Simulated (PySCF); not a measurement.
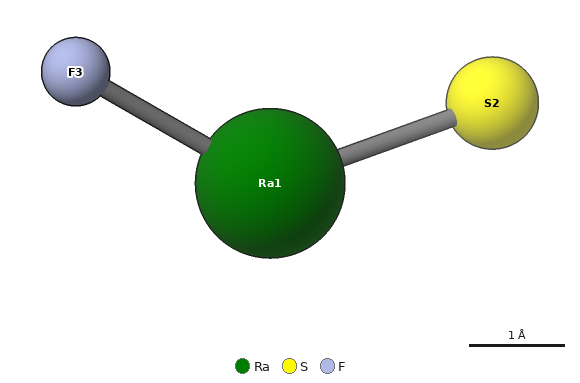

This is the input geometry for a relaxation of RaSF (charge −1). A ball-and-stick model, seen at a tilt.

Computed with RKS PBE0, Ra CRENBL with ECP78, S def2-SVP, F def2-SVP; non-relativistic Hamiltonian with scalar-relativistic core potentials; density fitting in PySCF.

Input
```
mol = gto.M(atom='''
Ra    -0.13115     0.00000    -0.19411
S      2.31585     0.00000     0.90099
F     -2.33695     0.00000     0.79309''',
    basis={'Ra': 'CRENBL', 'S': 'def2-SVP', 'F': 'def2-SVP'},
    ecp={'Ra': 'CRENBL'},
    charge=-1, spin=0)
mf = dft.RKS(mol, xc='PBE0')
mf.grids.atom_grid = (50, 194)  # f atoms: at least (60, 302), unpruned
mf = mf.density_fit()  # Ra AutoAux, S def2-universal-JKFIT, F def2-universal-JKFIT
mf.conv_tol = 1e-08; mf.max_cycle = 55
mf.kernel(dm0)
# quasi-Newton relaxation in Cartesian coordinates to a largest gradient under 0.00045 Eh/bohr, steps kept in the point group
```

Command:
```bash
OMP_NUM_THREADS=2 python run.py
```

Q: Where does the relaxation end?

A: After 8 geometry steps the energy has fallen by 12.6 kJ/mol. Largest force component: 1.5 eV/Å at the start, 0.004 eV/Å at the end. The atom that moves furthest after the best rigid fit is Ra1 (0.22 Å). By element the largest moves are Ra 0.22 Å, F 0.20 Å, S 0.16 Å. Among the contacts that change: Ra1–S2 2.681 → 2.791 Å, Ra1–F3 2.417 → 2.364 Å. Bond angles that change, for instance: S2–Ra1–F3 131.8° → 116.0°. Cost: 9.8 s on 2 threads of Arm Neoverse V2, with other jobs on the host, peak memory 0.41 GiB.

Step by step:

```json
{"step": "0", "E − E(0), kJ/mol": "0.00", "largest force component, eV/Å": "1.4724"}
{"step": "1", "E − E(0), kJ/mol": "-8.09", "largest force component, eV/Å": "0.6898"}
{"step": "2", "E − E(0), kJ/mol": "-10.93", "largest force component, eV/Å": "0.1891"}
{"step": "3", "E − E(0), kJ/mol": "-11.53", "largest force component, eV/Å": "0.1730"}
{"step": "4", "E − E(0), kJ/mol": "-12.03", "largest force component, eV/Å": "0.2042"}
{"step": "5", "E − E(0), kJ/mol": "-12.40", "largest force component, eV/Å": "0.1580"}
{"step": "6", "E − E(0), kJ/mol": "-12.54", "largest force component, eV/Å": "0.0635"}
{"step": "7", "E − E(0), kJ/mol": "-12.56", "largest force component, eV/Å": "0.0169"}
{"step": "8", "E − E(0), kJ/mol": "-12.57", "largest force component, eV/Å": "0.0040"}
```

The structure at the end:

```xyz
3

Ra   -0.1939    0.0000   -0.4076
S     2.2083    0.0000    1.0130
F    -2.1667    0.0000    0.8945
```

After the run, drawn alike:

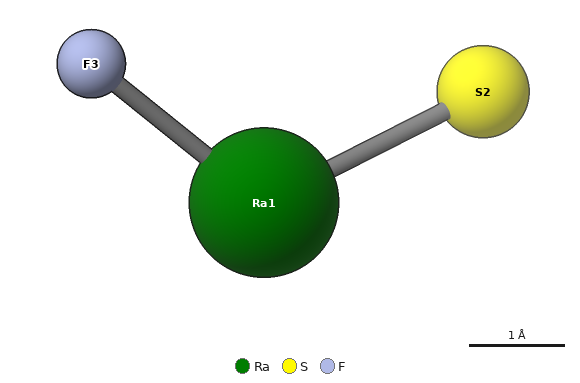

Limits of the set-up: the basis has no diffuse functions, which an anion needs.
